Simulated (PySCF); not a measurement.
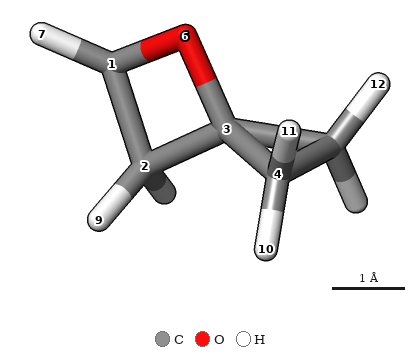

**Figure 1.** The structure as given in the input (stick view, seen at a tilt; atoms are numbered from 1 in the order of the input).

# Run report: C5H7O, EPR calculation

- system: C5H7O, multiplicity 2, SMILES [CH]1CC2(CC2)O1
- method: UKS B3LYP, pcH-1 on C H O, non-relativistic, mean-field spin-orbit, GIAO (PySCF 2.14.0)

It belongs to a series of runs on one base structure; here: H removed from sp3 C.

## Input file
```
{"job": {"kind": "epr", "basis": "pcH-1"}, "charge": 0, "multiplicity": 2}
C      1.886871     0.528735     0.331390
C      1.178118    -0.663028    -0.233667
C     -0.055468     0.159564     0.093077
C     -1.334948     0.318085    -0.657690
C     -1.336608    -0.240714     0.742277
O      0.723443     1.264598     0.527533
H      2.785431     1.030817     0.026231
H      1.284896    -1.596294     0.321991
H      1.333392    -0.862251    -1.297867
H     -1.522128    -0.351377    -1.483435
H     -1.708083     1.320000    -0.799682
H     -1.714187     0.386968     1.533783
H     -1.525118    -1.294615     0.878332
```

The first line tells a small driver script what to run in PySCF; the rest is the geometry in Å.

Hardware: 1 CPU thread, shared host.

Run as:
```bash
OMP_NUM_THREADS=1 python <driver script> task.json out
```

## Output
```
UKS, coarse grid
  cycle   1  E = -269.77877879  |g| = 4.28e-01
  cycle   2  E = -269.67836743  |g| = 6.85e-01
  cycle   3  E = -269.84705862  |g| = 1.10e-01
  cycle   4  E = -269.85158110  |g| = 3.11e-02
  cycle   5  E = -269.85202098  |g| = 6.70e-03
  cycle   6  E = -269.85204093  |g| = 3.73e-03
  cycle   7  E = -269.85204847  |g| = 8.35e-04
UKS, final grid
  cycle   1  E = -269.85203885  |g| = 9.08e-04
  cycle   2  E = -269.85203842  |g| = 1.48e-03
  cycle   3  E = -269.85203925  |g| = 1.66e-04
  cycle   4  E = -269.85203926  |g| = 9.35e-05
  cycle   5  E = -269.85203927  |g| = 3.24e-05
  cycle   6  E = -269.85203927  |g| = 7.06e-06
E = -269.85203927 Eh   <S^2> = 0.7534 (exact 0.7500)
g shifts (ppm)      1          2          3
  rmc          -195       -195       -195
  gc             -2         18         29
  oz_so         -50       1457       2524
  total        -248       1279       2357
hyperfine (MHz)  atom isotope    a_iso     a_fc   dipolar eigenvalues
    0   13C     201.91     201.91    -73.56    -72.22    145.77
    1   13C     -16.15     -16.15     -3.22     -0.78      4.00
    2   13C       0.27       0.27     -1.65     -1.53      3.18
    3   13C      10.13      10.13     -1.49     -1.31      2.80
    4   13C       0.51       0.51     -0.56     -0.47      1.03
    5   17O     -28.87     -28.87    -73.13     35.14     38.00
    6    1H      -6.78      -6.78    -33.13     -2.47     35.60
    7    1H      73.45      73.45     -5.26     -4.50      9.76
    8    1H      79.01      79.01     -4.26     -2.72      6.98
    9    1H      -0.51      -0.51     -1.63     -1.07      2.70
   10    1H      -1.20      -1.20     -1.87     -1.35      3.23
   11    1H      -0.19      -0.19     -1.64     -1.53      3.17
   12    1H       0.62       0.62     -1.26     -1.19      2.44
```

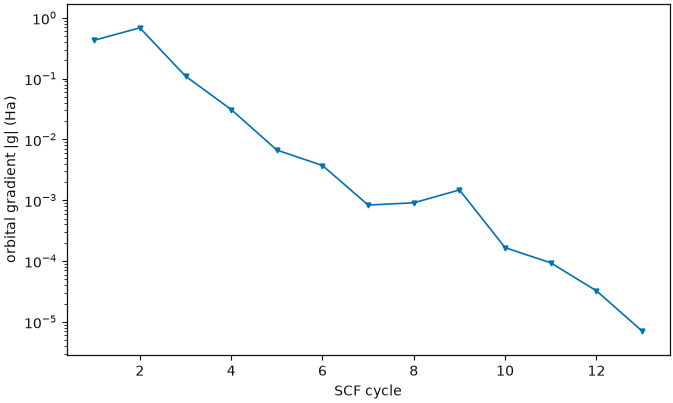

**Figure 2.** Convergence of the self-consistent field: orbital gradient |g| against the SCF cycle. All cycles printed in the log are drawn one after another.

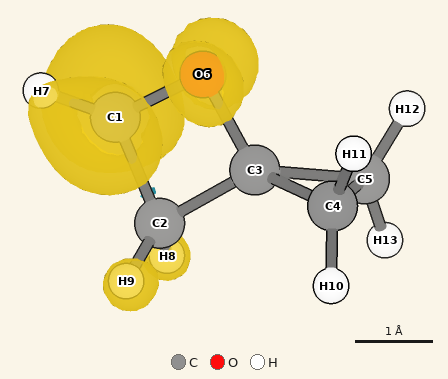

**Figure 3.** Isosurfaces of the spin density at +0.03 (yellow) and −0.03 e/Å³ (cyan), seen at a tilt. The unpaired spin (1 electron) lies mostly on C1 (about 0.6) and O6 (about 0.2), in electrons by Hirshfeld's partition.

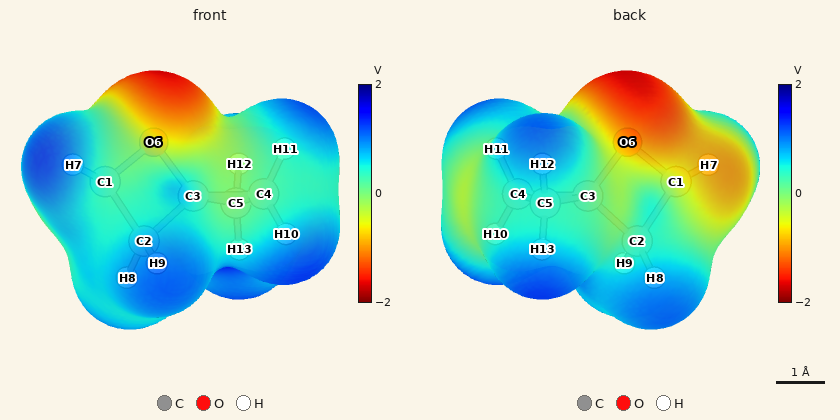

**Figure 4.** The molecular electrostatic potential painted on the density surface at 0.004 e/bohr³, seen at a tilt and from behind; red is negative and blue positive. A positive charge is drawn to the negative regions and a negative charge to the positive ones.

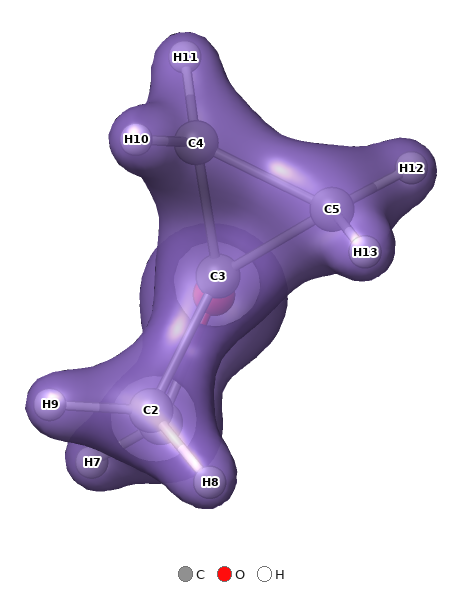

**Figure 5.** Isosurface of the electron density at 1 e/Å³ (purple), seen at an oblique angle. At this value the surface is in one piece. On the grid the lowest density along these lines, outside the cores, is 1.9 e/Å³ (C–O, 1.39 Å), 1.7 e/Å³ (C–C, 1.49 Å) and 2 e/Å³ (C–H, 1.07 Å).

## Summary

| quantity | value |
| --- | --- |
| outcome | converged |
| total energy | −269.852039 hartree |
| ⟨S²⟩ | 0.753 |
| isotropic g | 2.0034 |
| wall time | 37 s |
| peak memory | 0.8 GiB |

Hardware: one thread of Arm Neoverse V1. The machine was shared with other jobs.
